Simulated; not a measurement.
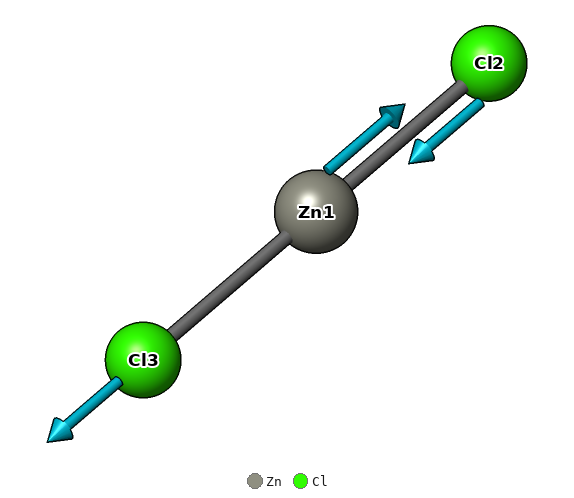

The arrows show one normal mode. Harmonic vibrations computed with RKS PBE0-D4/def2-TZVP at a stationary point of the same level.

### What kind of motion is it?

Mostly out-of-phase stretching of 2 Zn–Cl bonds.

### At what wavenumber does it lie?

509 cm⁻¹; it is mode 4 of 4 counted from the lowest.

The PBE0-D4/def2-TZVP vibrational analysis behind this (3 atoms in its input) took 9.1 s on 8 threads of Intel Xeon at 2.5 GHz. The host was shared with other jobs. The program was a development build.
